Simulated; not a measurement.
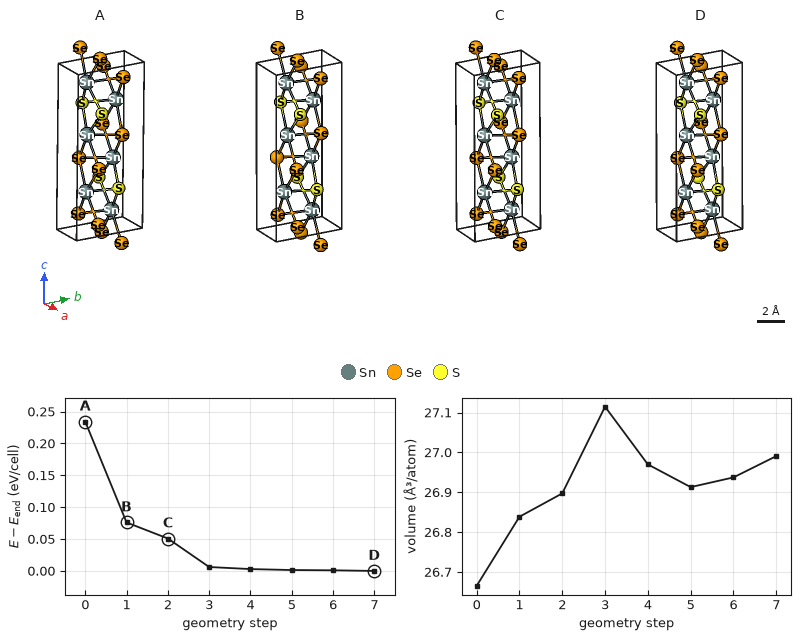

Frames of a relaxation of solid Sn3Se2S (a generated structure, set up in P1) (coarse preliminary run), marked on the history of the run. A ball-and-stick model of the cell of the calculation, seen slightly off an axis.

All numbers below come from an electronic-structure code, DFT PBE, scalar-relativistic, plane waves, PAW.

Input
```yaml
crystal:
  lattice:
    - [-4.190976952, -0.0267153665, 0.0653983458]
    - [2.0576696552, -5.9889426602, 0.0115866805]
    - [-0.1966655469, -0.0940761838, 12.7244398561]
  atoms:
    - { symbol: Sn, position: [0.367829417, 0.7342245147, 0.4034153351] }
    - { symbol: Sn, position: [0.3895760926, 0.7632291663, 0.7525594114] }
    - { symbol: Sn, position: [0.3497866963, 0.7243271717, 0.0882457699] }
    - { symbol: Sn, position: [0.6444981251, 0.2557069663, 0.5957176255] }
    - { symbol: Sn, position: [0.6197650979, 0.2428250269, 0.9094412783] }
    - { symbol: Sn, position: [0.6266358018, 0.253175091, 0.2508706166] }
    - { symbol: Se, position: [0.1361783796, 0.2897352154, 0.4182250574] }
    - { symbol: Se, position: [0.1503561399, 0.2830790384, 0.0844514949] }
    - { symbol: Se, position: [0.8662627766, 0.7193617145, 0.5742181273] }
    - { symbol: Se, position: [0.8573024127, 0.7299604337, 0.9204766626] }
    - { symbol: S, position: [0.1487654185, 0.3218351177, 0.7493028677] }
    - { symbol: S, position: [0.8430436418, 0.6825405435, 0.2530757532] }
basis:
  ecutwfc: 420
kpoints:
  mp_grid: { grid: [6, 6, 2] }
hamiltonian:
  xc: pbe
scf:
  occupations: { method: gaussian, width: 0.2 }
  lower_state_search: "off"
output:
  forces: true
  stress: true
  eigenvalues: true
relax:
  adjacent_minimum: "off"
  f_tol: 0.025
  max_steps: 60
  cell: { stress_tol: 0.25 }
```

Launched with:
```bash
dft run input.yaml --threads 4 --pin off --max-ram 8192MiB --backend cpu --events-out ev --progress --plain --runs-dir out
```

Question: Describe the path.

Answer: The run was cut off at its time limit before the relaxation converged, so the last structure is only a point on the way. The energy falls by 0.234 eV per cell of the calculation in 7 geometry steps. The largest force component goes from 0.48 to 0.041 eV/Å. Pressure: 0.49 GPa at the start and 0.00 GPa at the end. The largest move relative to the cell is that of Sn5, 0.15 Å along [1 1 0]. By element the largest moves are Sn 0.15 Å, Se 0.09 Å, S 0.07 Å. The drawn cell changes as follows: a 4.192 → 4.234 Å (+1.0 %), b 6.333 → 6.357 Å (+0.4 %), c 12.726 → 12.727 Å (0.0 %), α 89.8° → 90.1°, β 88.2° → 89.9°, γ 108.6° → 109.0°; the volume changes by +1.2 %. Near-neighbour distances that change, for instance: Sn5–Se10 2.929 → 2.740 Å, Sn5–Se8 3.150 → 2.984 Å, Sn3–S12 3.059 → 2.894 Å, Sn1–S12 2.814 → 2.937 Å. Bond angles that change, for instance: Se8–Sn5–S11 165.6° → 172.4°, Sn4–S11–Sn5 162.5° → 167.5°, Se8–Sn5–Se10 82.8° → 87.8°. The space group stays P1 (No. 1). From step 0 to 1: Se9 moves most (0.17 Å), volume +0.7 %, energy −0.158 eV per cell of the calculation. From step 1 to 2: Sn6 moves most (0.21 Å), volume +0.2 %, energy −25.2 meV per cell of the calculation. From step 2 to 7: Sn6 moves most (0.13 Å), volume +0.3 %, energy −50.9 meV per cell of the calculation.

```
step  E − E(0), meV/atom  largest force component, eV/Å  pressure, GPa  volume, Å³/atom
   0                0.00                         0.4849           0.49           26.665
   1              -13.18                         0.2949          -0.11           26.839
   2              -15.28                         0.2603           0.29           26.897
   3              -19.01                         0.0381          -0.10           27.115
   4              -19.28                         0.0257          -0.03           26.970
   5              -19.40                         0.0194           0.03           26.913
   6              -19.44                         0.0170           0.02           26.937
   7              -19.52                         0.0405           0.00           26.991
```

Limits of the set-up: layers or molecules are held without a dispersion correction, so their spacing is unreliable.

The PBE cell relaxation behind this (12 atoms in its input) was stopped at its time limit after 9.6 min of wall time on 4 threads of Arm Neoverse N1, with a peak memory of 1.5 GiB. The host was shared, so the time is rough. The program was a development build.
